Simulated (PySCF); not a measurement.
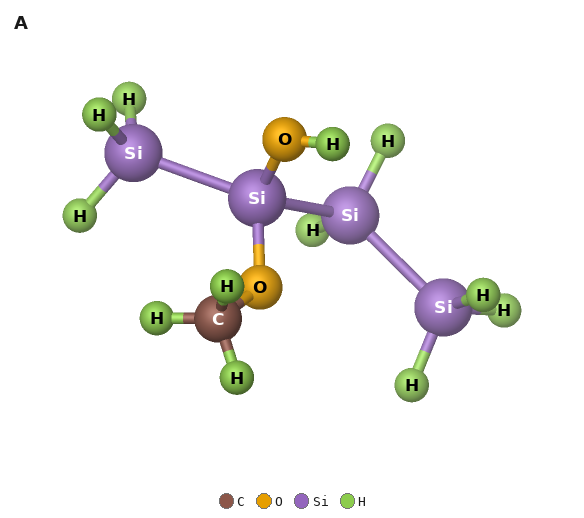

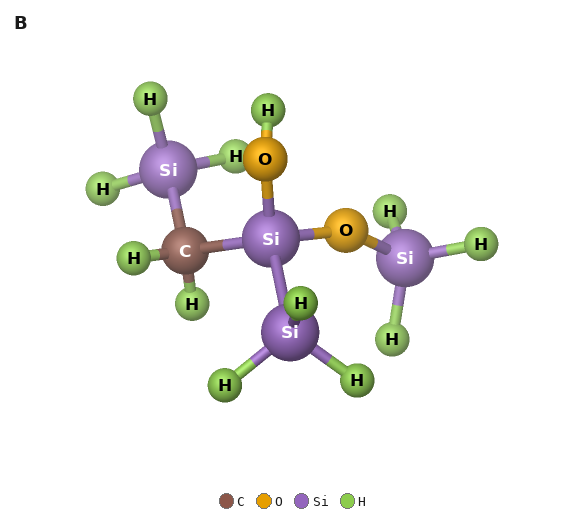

2 stationary structures of one formula. Geometries: GFN2-xTB. Electronic energies: PBE0/pcSseg-1 (PySCF 2.14.0), without zero-point energy. No frequency run is at hand to confirm each as a minimum. Each is one conformer, not always the lowest.

### How are they related?

They are constitutional isomers of CH12O2Si4: A `CO[Si@](O)([SiH3])[SiH2][SiH3]`, B `O[Si@@]([SiH3])(C[SiH3])O[SiH3]`.

### Rank them by energy, lowest first.

B is lowest; A lies 165.9 kJ/mol above it.

The geometry is semi-empirical. Around Si such bond lengths and angles can be off by a tenth of an ångström or more and by several degrees, and values that hang on the shape move with them.

Cost: of two timed runs behind this (PBE0/pcSseg-1 NMR shielding; inputs of 19 atoms), the shorter took 29 s of wall time and the longer 37 s, on one thread of Intel Xeon 6975P-C. The hosts were shared with other jobs, which can slow a run.
